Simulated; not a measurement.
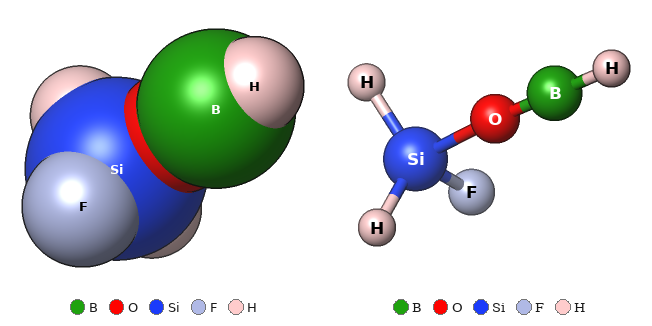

Simulated data, not a measurement (program: the program).

The same structure drawn twice, from different directions.

State: charge +1, singlet.

**Count the atoms of each element.**

BFH3OSi(+), 7 atoms: 1 boron, 1 fluorine, 3 hydrogen, 1 oxygen and 1 silicon.

**How many bonds of each kind are drawn?**

2 Si–H, 1 B–O, 1 O–Si, 1 B–H, 1 F–Si. Sticks follow a distance rule.

The PBE0-D4/def2-TZVP run behind this (7 atoms in its input) took 20 s of wall time on 2 threads of Arm Neoverse V2. The host was shared, so the time is rough. The program was a development build.
